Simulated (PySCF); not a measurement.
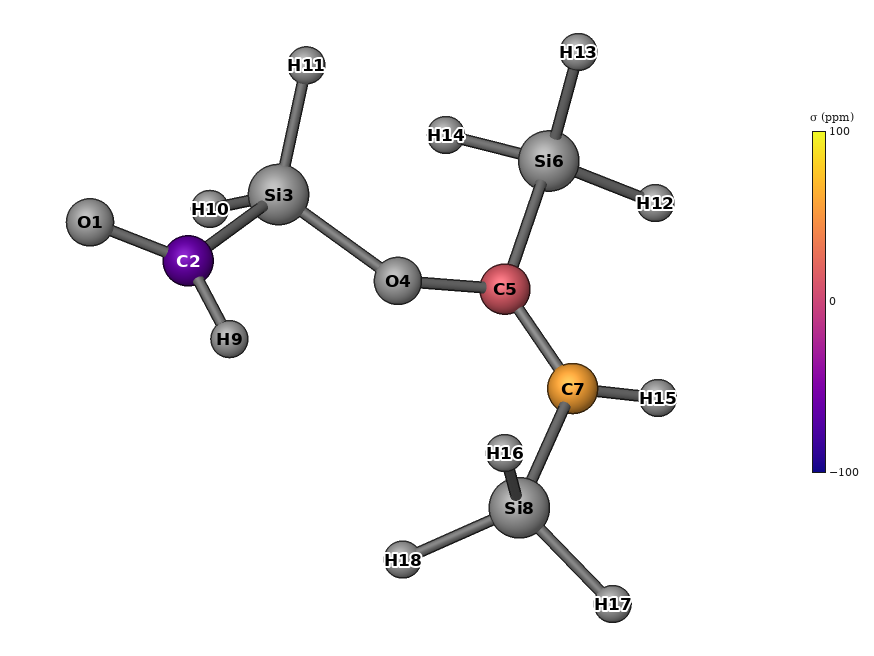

Atoms are coloured by their isotropic NMR shieldings (C only, the others grey). The computed structure is the end point of a GFN2-xTB optimisation. No frequency run is at hand to confirm it as a minimum. Method: GIAO PBE0/pcSseg-1 NMR shielding, non-relativistic, gas phase (PySCF 2.14.0).

List the isotropic NMR shieldings of the C atoms.

```csv
atom,σ (ppm)
C2,−62.1
C5,14.7
C7,59.3
```

The geometry is semi-empirical. Around Si such bond lengths and angles can be off by a tenth of an ångström or more and by several degrees, and values that hang on the shape move with them.

Timing: the PBE0/pcSseg-1 NMR shielding run behind this (18 atoms in its input) took 74 s of wall time on one thread of Arm Neoverse N1, with a peak memory of 0.93 GiB. The host was shared with other jobs.
